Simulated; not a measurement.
# SnGeO2: one candidate of a structure search, part 3 of 3

The task: take a trial cell of SnGeO2 to zero force and stress.

DFT PBE, scalar-relativistic, plane waves, PAW.

**4. Full relaxation**

The end of the coarse run is made exact in the group found at a tolerance of 0.06 Å and reduced to its primitive cell.

Contents of input.yaml:

```yaml
crystal:
  lattice:
    - [3.7467622464, 0.0, 0.0]
    - [0.0, 3.7467622464, 0.0]
    - [0.0, 0.0, 4.7849096215]
  atoms:
    - { symbol: Sn, position: [0.5, 0.5, 0.2417125767] }
    - { symbol: Ge, position: [0.0, 0.0, 0.7818824707] }
    - { symbol: O, position: [0.0, 0.5, 0.9882024763] }
    - { symbol: O, position: [0.5, 0.0, 0.9882024763] }
basis:
  ecutwfc: 420
kpoints:
  mp_grid: { grid: [8, 8, 6] }
hamiltonian:
  xc: pbe
scf:
  occupations: { method: gaussian, width: 0.02 }
output:
  forces: true
  stress: true
  eigenvalues: true
  write_density: true
  write_potential: true
  elf: true
  volumetric_format: npy
relax:
  adjacent_minimum: "off"
  f_tol: 0.01
  max_steps: 80
  cell: { stress_tol: 0.05 }
```

Launch:

```sh
$ dft run input.yaml --threads 1 --pin off --max-ram 2560MiB --backend cpu --events-out ev --progress --plain --runs-dir out
```

Output, cut to the lines that bear on the results:

```text
Warning: RAYON_NUM_THREADS=1 ignored (pool sized by the plan → 1); use --threads N
[...]
Pseudopotentials: kind: paw
Pseudopotential: Sn, paw, valence charge 14, recommended cutoff 420 eV (normal), Sn.paw
Pseudopotential: Ge, paw, valence charge 14, recommended cutoff 420 eV (normal), Ge.paw
Pseudopotential: O, paw, valence charge 6, recommended cutoff 420 eV (normal), O.paw
Functional definition: PBE
[...]
Crystal: 4 atoms, lattice volume = 67.172 Å³
[...]
  cell:  # Å, volume = 67.5416 Å³
    - [3.7482966540580502, 0.0, 8.52071138636014e-33]
    - [0.0, 3.7482966540580502, 0.0]
    - [1.088161757095558e-32, 0.0, 4.807326803405603]
  atoms:
    - { symbol: Sn, position: [0.5, 0.5, 0.24053639199410892] }
    - { symbol: Ge, position: [6.03979525743681e-34, 0.0, 0.7829188275894039] }
    - { symbol: O, position: [-1.554926013084797e-33, 0.5, 0.9882723902082439] }
    - { symbol: O, position: [0.5, 0.0, 0.9882723902082439] }
```

Run time: 21 s. Hardware: 1 thread of Intel Xeon 6975P-C (Granite Rapids), shared host; peak memory 0.48 GiB.

Step by step:

```csv
step,energy from step 1 (eV/cell),largest force component (eV/Å),pressure (GPa),volume (Å³)
1,0.0000,0.0074,0.11,67.17
2,0.0009,0.0318,0.05,67.57
3,0.0008,0.0039,-0.01,67.54
4,-0.0003,0.0040,0.02,67.54
```

Step 1 is the start. Step 4 repeats the geometry before it on a plane-wave basis chosen anew for that cell, so its energy need not be comparable with the rows above. The walk judges its steps with a correction for the finite basis (Pulay term) that this column leaves out, so accepted steps can climb here and lower ones be refused.

|  | before | after | change |
| --- | --- | --- | --- |
| a (Å) | 3.747 | 3.748 | 0.0 % |
| b (Å) | 3.747 | 3.748 | 0.0 % |
| c (Å) | 4.785 | 4.807 | +0.5 % |
| volume (Å³/atom) | 16.79 | 16.89 | +0.6 % |
| shortest distance (Å) | 2.118 | 2.118 | 0.0 % |
| space group (0.01 Å) | P4mm | P4mm | same |

Forces and stress were held to the start's 8 operations: a distortion of lower symmetry was not tested.

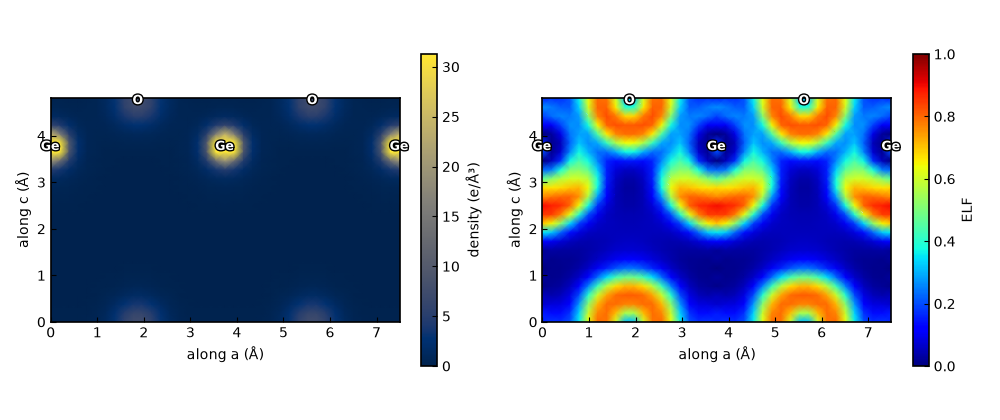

Density (left) and ELF (right) in a lattice plane of the grid's cell (edges 3.75 and 4.81 Å, at 0.000 of the third edge), which holds Ge and O. Only atoms in the plane are labelled; the density scale stops at 31.28 e/Å³. Both are smooth fields of the valence electrons: close to the nuclei they are not physical.

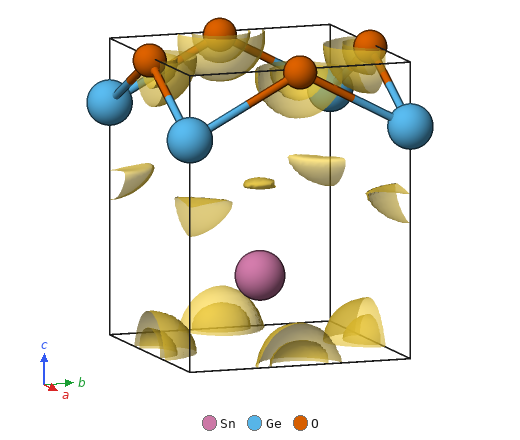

Surface of ELF = 0.78, drawn in one cell.

Maxima of ELF outside the ion cores: 0.89 beside Ge, off the lines to its neighbours, 1.3 Å from Ge; 0.84 in the shell around O, 0.6 Å from O; 0.79 beside Sn, off the lines to its neighbours, 1.5 Å from Sn.

**5. Summary of results**

This closing draws on all 3 parts. Changes of volume or cell count from the first structure of part 1.

| quantity | value |
| --- | --- |
| symmetry at the end (tolerance 0.02 Å) | space group P4mm (No. 99) |
| conventional cell | a = 3.748 Å, b = 3.748 Å, c = 4.807 Å, α = 90.00°, β = 90.00°, γ = 90.00° |
| volume | 16.89 Å³/atom |
| energy over the elements (uncorrected; H, N, O, F and Cl as molecules), grey Sn | -1.14 eV/atom |
| gap on the mesh | 1.00 eV |

In words: The space group P4mm (No. 99) is kept, and the volume per atom grows by 3.1 % from the first guess. A negative formation energy is needed for stability but isn't enough; other structures and compounds were not set against it here. No finished test with a distortion of lower symmetry is shown, so the end may be a saddle point.
